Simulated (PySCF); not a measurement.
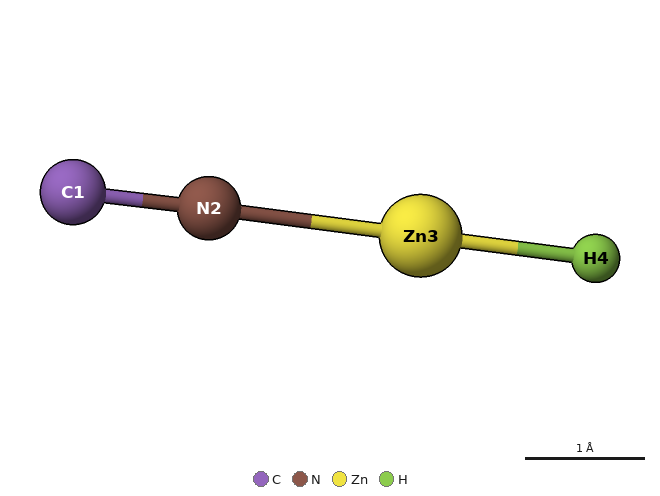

The atoms are numbered. Computed geometry: PBE0-D3(BJ)/def2-SVP optimisation. No frequency run is at hand to confirm it as a minimum.

Estimate the angles C1–N2–Zn3, N2–Zn3–H4.

| angle | degrees |
| --- | --- |
| C1–N2–Zn3 | 179.2 |
| N2–Zn3–H4 | 180.0 |

Cost: the PBE0-D3(BJ)/def2-SVP geometry optimisation behind this (4 atoms in its input) needed 7.3 s of wall time on one thread of Arm Neoverse V1, with a peak memory of 0.3 GiB. The host was shared with other jobs.
